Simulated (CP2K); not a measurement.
# DFTB2 run of HNC (SMILES [C-]#[NH+])

What is the vertical ionisation energy of HNC at DFTB2? 

The results are computed with CP2K 2026.2.

### 1 The molecule

The species is HNC (3 atoms), meant as a singlet with charge 0. SMILES: `[C-]#[NH+]`. Geometry: relaxed at PBE0-D4/def2-TZVP.

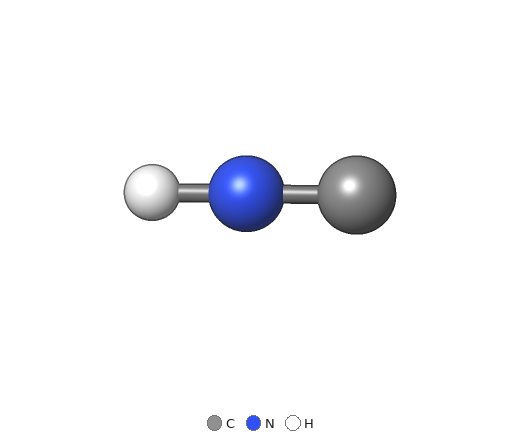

The structure, seen from a chosen angle (carbon grey, nitrogen blue, hydrogen white).

### 2 The energy at DFTB2

molecule.xyz

```xyz
3

C     -0.623470     0.883520    -0.241540
N      0.031410    -0.044070     0.012200
H      0.592060    -0.839450     0.229340
```

mol.inp

```
&GLOBAL
  PROJECT mol
  RUN_TYPE ENERGY
  PRINT_LEVEL MEDIUM
&END GLOBAL

&FORCE_EVAL
  METHOD QUICKSTEP
  &DFT
    CHARGE 0
    MULTIPLICITY 1
    &QS
      METHOD DFTB
      EPS_DEFAULT 1.0E-10
      &DFTB
        SELF_CONSISTENT T
        &PARAMETER
          PARAM_FILE_PATH DFTB/scc
          PARAM_FILE_NAME scc_parameter
          UFF_FORCE_FIELD uff_table
        &END PARAMETER
      &END DFTB
    &END QS
    &POISSON
      PERIODIC NONE
      POISSON_SOLVER ANALYTIC
    &END POISSON
    &SCF
      SCF_GUESS ATOMIC
      EPS_SCF 1.0E-07
      MAX_SCF 150
      ADDED_MOS 2
      &DIAGONALIZATION
        ALGORITHM STANDARD
      &END DIAGONALIZATION
      &MIXING
        METHOD DIRECT_P_MIXING
        ALPHA 0.4
      &END MIXING
      &SMEAR ON
        METHOD FERMI_DIRAC
        ELECTRONIC_TEMPERATURE [K] 300
      &END SMEAR
    &END SCF
    &PRINT
      &MOMENTS
        PERIODIC F
        REFERENCE COM
        MAX_MOMENT 1
      &END MOMENTS
      &MO ON
        ENERGIES T
        OCCUPATION_NUMBERS T
        NDIGITS 6
        &EACH
          QS_SCF 0
        &END EACH
        ADD_LAST NUMERIC
      &END MO
      &HIRSHFELD OFF
      &END HIRSHFELD
    &END PRINT
  &END DFT
  &SUBSYS
    &CELL
      ABC [angstrom] 11.2 11.7 10.5
      PERIODIC NONE
    &END CELL
    &TOPOLOGY
      COORD_FILE_NAME molecule.xyz
      COORD_FILE_FORMAT XYZ
      &CENTER_COORDINATES
      &END CENTER_COORDINATES
    &END TOPOLOGY
  &END SUBSYS
&END FORCE_EVAL
```

The run is started by

```console
$ OMP_NUM_THREADS=1 cp2k.psmp mol.inp > mol.out
```

Log:

```text
CP2K| version string:                                       CP2K version 2026.2
 CP2K| Input file name                                                   mol.inp

 GLOBAL| Basis set file name                                           BASIS_SET
 GLOBAL| Potential file name                                           POTENTIAL
 GLOBAL| Coordinate file name                                       molecule.xyz
 GLOBAL| Method name                                                        CP2K
 GLOBAL| Project name                                                        mol
 GLOBAL| Run type                                                         ENERGY
 GLOBAL| FFT library                                                       FFTW3
 GLOBAL| Diagonalization library                                       ScaLAPACK
 GLOBAL| Global print level                                               MEDIUM
 GLOBAL| Total number of message passing processes                             1
 GLOBAL| Number of threads for this process                                    1
 GLOBAL| CPU model name                                                  UNKNOWN

 CELL| Volume [angstrom^3]:                                          1375.920000
 CELL| Vector a [angstrom]:      11.200     0.000     0.000   |a| =    11.200000
 CELL| Vector b [angstrom]:       0.000    11.700     0.000   |b| =    11.700000
 CELL| Vector c [angstrom]:       0.000     0.000    10.500   |c| =    10.500000
 CELL| Angle (b,c), alpha [degree]:                                    90.000000
 CELL| Angle (a,c), beta  [degree]:                                    90.000000
 CELL| Angle (a,b), gamma [degree]:                                    90.000000
 CELL| Numerically orthorhombic:                                             YES
 CELL| Periodicity                                                          NONE

 GENERATE|  Preliminary Number of Bonds generated:                             0
 GENERATE|  Achieved consistency in connectivity generation.

 ATOMIC KIND INFORMATION

  1. Atomic kind: C                                     Number of atoms:       1

     AE Potential information for                                         Carbon
       Gaussian exponent of the core charge distribution:               3.373250
       Electronic configuration (s p d ...):                       4   2   0   0

  2. Atomic kind: N                                     Number of atoms:       1

     AE Potential information for                                       Nitrogen
       Gaussian exponent of the core charge distribution:               3.555556
       Electronic configuration (s p d ...):                       4   3   0   0

  3. Atomic kind: H                                     Number of atoms:       1

     AE Potential information for                                       Hydrogen
       Gaussian exponent of the core charge distribution:              12.500000
       Electronic configuration (s p d ...):                       1   0   0   0

 MOLECULE KIND INFORMATION

 All atoms are their own molecule, skipping detailed information

 TOTAL NUMBERS AND MAXIMUM NUMBERS

  Total number of            - Atomic kinds:                                   3
                             - Atoms:                                          3
                             - Shell sets:                                     0
                             - Shells:                                         5
                             - Primitive Cartesian functions:                  0
                             - Cartesian basis functions:                      9
                             - Spherical basis functions:                      9

  Maximum angular momentum of the orbital basis functions:                     1

  LRI_AUX Basis:
  Total number of            - Shell sets:                                     0
                             - Shells:                                         5
                             - Primitive Cartesian functions:                  0
                             - Cartesian basis functions:                      9
                             - Spherical basis functions:                      9
                               Maximum angular momentum                        1

  RI_HXC Basis:
  Total number of            - Shell sets:                                     0
                             - Shells:                                         5
                             - Primitive Cartesian functions:                  0
                             - Cartesian basis functions:                      9
                             - Spherical basis functions:                      9
                               Maximum angular momentum                        1

  AUX_FIT ADMM-Basis:
  Total number of            - Shell sets:                                     0
                             - Shells:                                         5
                             - Primitive Cartesian functions:                  0
                             - Cartesian basis functions:                      9
                             - Spherical basis functions:                      9
                               Maximum angular momentum                        1

  Nuclear Basis:
  Total number of            - Quantum atomic kinds:                           0
                             - Quantum atoms:                                  0
                             - Shell sets:                                     0
                             - Shells:                                         5
                             - Primitive Cartesian functions:                  0
                             - Cartesian basis functions:                      9
                             - Spherical basis functions:                      9
                               Maximum angular momentum                        1

 MODULE QUICKSTEP: ATOMIC COORDINATES IN ANGSTROM

   Atom Kind Element         X             Y             Z       Z(eff)     Mass
      1    1 C     6      4.992235      6.711485      5.014560   4.0000  12.0107
      2    2 N     7      5.647115      5.783895      5.268300   5.0000  14.0067
      3    3 H     1      6.207765      4.988515      5.485440   1.0000   1.0079

 SCF PARAMETERS         Density guess:                                    ATOMIC
                        --------------------------------------------------------
                        max_scf:                                             150
                        max_scf_history:                                       0
                        max_diis:                                              4
                        --------------------------------------------------------
                        eps_scf:                                        1.00E-07
                        eps_scf_history:                                0.00E+00
                        eps_diis:                                       1.00E-01
                        eps_eigval:                                     1.00E-05
                        --------------------------------------------------------
                        level_shift [a.u.]:                             0.000000
                        added MOs                                         2    0
                        --------------------------------------------------------
                        Mixing method:                           DIRECT_P_MIXING
                        --------------------------------------------------------
                        Smear method:                                FERMI_DIRAC
                        Electronic temperature [K]:                        300.0
                        Electronic temperature [a.u.]:                  9.50E-04
                        Accuracy threshold:                             1.00E-10
                        --------------------------------------------------------
                        No outer SCF

 PW_GRID| Information for grid number                                          1
 PW_GRID| Cutoff [a.u.]                                                      1.0
 PW_GRID| spherical cutoff:                                                   NO
 PW_GRID|   Bounds   1             -4       4                Points:           9
 PW_GRID|   Bounds   2             -4       4                Points:           9
 PW_GRID|   Bounds   3             -4       4                Points:           9
 PW_GRID| Volume element (a.u.^3)   12.74         Volume (a.u.^3)      9285.1685
 PW_GRID| Grid span                                                    FULLSPACE

 POISSON| Solver                                                        ANALYTIC
 POISSON| Periodicity                                                       NONE

 Extrapolation method: initial_guess

 Number of electrons:                                                         10
 Number of occupied orbitals:                                                  5
 Number of molecular orbitals:                                                 7

 Number of orbital functions:                                                  9
 Number of independent orbital functions:                                      9

 SCF WAVEFUNCTION OPTIMIZATION

  Step     Update method      Time    Convergence         Total energy    Change
  ------------------------------------------------------------------------------
     1 P_Mix/Diag. 0.40E+00    0.0     0.95953136        -3.3672306900 -3.37E+00
     2 P_Mix/Diag. 0.40E+00    0.0     0.56944071        -3.7970601826 -4.30E-01
     3 P_Mix/Diag. 0.40E+00    0.0     0.34950839        -4.0539216918 -2.57E-01
     4 P_Mix/Diag. 0.40E+00    0.0     0.21381847        -4.2078091046 -1.54E-01
     5 P_Mix/Diag. 0.40E+00    0.0     0.13030975        -4.3000869361 -9.23E-02
     6 P_Mix/Diag. 0.40E+00    0.0     0.07916998        -4.3554406505 -5.54E-02
     7 DIIS/Diag.  0.77E-03    0.0     0.04843793        -4.3886497947 -3.32E-02
     8 DIIS/Diag.  0.20E-05    0.0     0.00000365        -4.4384611098 -4.98E-02
     9 DIIS/Diag.  0.25E-05    0.0     0.00000243        -4.4384611098  9.42E-13
    10 DIIS/Diag.  0.47E-06    0.0     0.00000034        -4.4384611098 -2.31E-12
    11 DIIS/Diag.  0.42E-07    0.0     0.00000003        -4.4384611098 -7.55E-14

  *** SCF run converged in    11 steps ***

  Core Hamiltonian energy:                                     -4.77942342635508
  Repulsive potential energy:                                   0.33204730999759
  Electronic energy:                                            0.00891500659307
  Dispersion energy:                                            0.00000000000000
  Electronic entropic energy:                                  -0.00000000000000
  Fermi energy:                                                -0.02995686292697

  Total energy:                                                -4.43846110976443
  Total energy (extrapolated to T->0):                         -4.43846110976443

 MULLIKEN POPULATION ANALYSIS

  # Atom   Element   Kind        Atomic population                    Net charge
       1                1                 4.182727                     -0.182727
       2                2                 5.045963                     -0.045963
       3                3                 0.771310                      0.228690
 # Total charge                          10.000000                      0.000000

 TB_DIPOLE| Dipole type                                             non-periodic
 TB_DIPOLE| Ref. Point [Bohr]      10.16102134      11.65294583       9.75784735
 TB_DIPOLE| Moment [a.u.]           0.46842392      -0.66403300       0.18145694
 TB_DIPOLE| Moment [Debye]          1.19061474      -1.68780338       0.46121750
 TB_DIPOLE| Derivative [a.u.]       0.00000000       0.00000000       0.00000000

 MO| EIGENVALUES AND OCCUPATION NUMBERS
 MO|
 MO|  Index      Eigenvalue [a.u.]        Eigenvalue [eV]             Occupation
 MO|      1              -0.787084             -21.417641               2.000000
 MO|      2              -0.533046             -14.504926               2.000000
 MO|      3              -0.349073              -9.498767               2.000000
 MO|      4              -0.349073              -9.498767               2.000000
 MO|      5              -0.312821              -8.512300               2.000000
 MO|      6               0.004286               0.116633               0.000000
 MO|      7               0.004286               0.116635               0.000000
 MO| Sum:                                                              10.000000
 MO| E(Fermi):           -0.029957 a.u.         -0.815168 eV
 MO| Band gap:            0.317107 a.u.          8.628933 eV

 ENERGY| Total FORCE_EVAL ( QS ) energy [hartree]             -4.438461109764425

 MEMORY| Estimated peak process memory [MiB]                                 138

 -------------------------------------------------------------------------------
 ----                             MULTIGRID INFO                            ----
 -------------------------------------------------------------------------------
 total grid count     :             0              cutoff [a.u.]            1.00

 -------------------------------------------------------------------------------
 -                                                                             -
 -                                T I M I N G                                  -
 -                                                                             -
 -------------------------------------------------------------------------------
 SUBROUTINE                       CALLS  ASD         SELF TIME        TOTAL TIME
                                MAXIMUM       AVERAGE  MAXIMUM  AVERAGE  MAXIMUM
 CP2K                                 1  1.0    0.002    0.002    0.031    0.031
 qs_init_subsys                       1  2.0    0.012    0.012    0.018    0.018
 qs_energies                          1  2.0    0.000    0.000    0.009    0.009
 scf_env_do_scf                       1  3.0    0.000    0.000    0.009    0.009
 scf_env_do_scf_inner_loop           11  4.0    0.000    0.000    0.009    0.009
 qs_scf_new_mos                      11  5.0    0.000    0.000    0.007    0.007
 parser_read_line                    86  3.2    0.000    0.000    0.005    0.005
 parser_read_line_low                10  4.3    0.005    0.005    0.005    0.005
 calculate_dm_sparse                 11  6.0    0.000    0.000    0.004    0.004
 cp_dbcsr_plus_fm_fm_t               11  7.0    0.000    0.000    0.004    0.004
 dbcsr_multiply_generic              11  8.0    0.000    0.000    0.003    0.003
 make_m2s                            22  9.0    0.000    0.000    0.002    0.002
 copy_dbcsr_to_fm                    22  6.4    0.000    0.000    0.002    0.002
 qs_diis_b_step                      10  6.0    0.000    0.000    0.001    0.001
 topology_control                     1  2.0    0.000    0.000    0.001    0.001
 -------------------------------------------------------------------------------

 -------------------------------------------------------------------------------
```

Run time: 0.22 s. Hardware: 1 thread of Arm Neoverse V2, shared host.

(Part 1 of 2 ends here.)
